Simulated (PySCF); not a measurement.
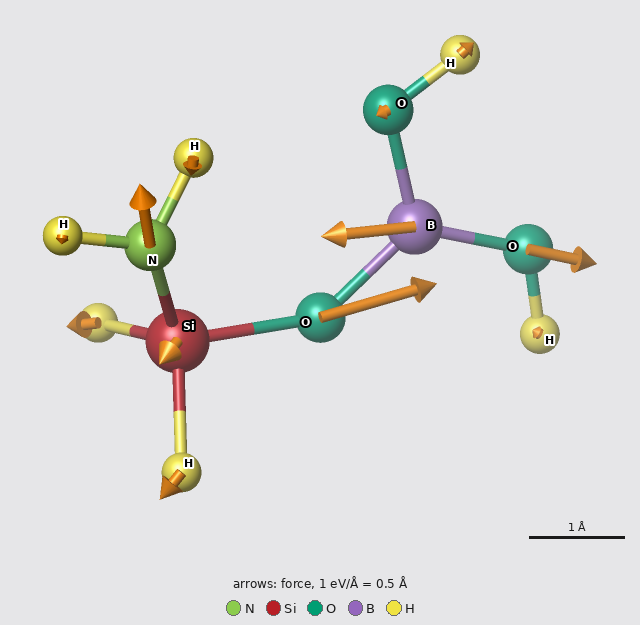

Starting geometry of BSiNH6O3 with the computed forces as orange arrows. Style: ball-and-stick. Shown at a tilt.

The start comes from GFN2-xTB. Its atoms were then displaced at random by about 0.01 Å.

Level of theory: PySCF, PBE0-D3(BJ)/def2-SVP geometry optimisation, gas phase. 

What follows when this structure is relaxed?

It isn't relaxed: the largest force vector, on an O atom, is 2.67 eV/Å. The final displacements have little in common with the starting forces (cosine between the two patterns 0.04). The largest move after the best rigid fit is that of an H atom, 1.15 Å. Largest moves by element: H 1.15 Å, O 0.36 Å, N 0.15 Å, Si 0.12 Å, B 0.08 Å. Some distances before and after: O–Si 1.612 → 1.686 Å, B–O 1.329 → 1.365 Å, H–Si 1.458 → 1.489 Å, N–Si 1.691 → 1.716 Å. Bond angles that change, for instance: Si–O–B 141.8° → 127.2°, N–Si–H 117.1° → 108.9°, N–Si–O 108.8° → 115.3°. Among other motions, groups turn about O–Si by about 30°. The energy falls by 31.1 kJ/mol in 29 geometry steps.

The PBE0-D3(BJ)/def2-SVP geometry optimisation behind this (12 atoms in its input) took 3.4 min (wall time) on one thread of Arm Neoverse V1, with a peak memory of 0.49 GiB. The host was shared with other jobs, which can slow a run.
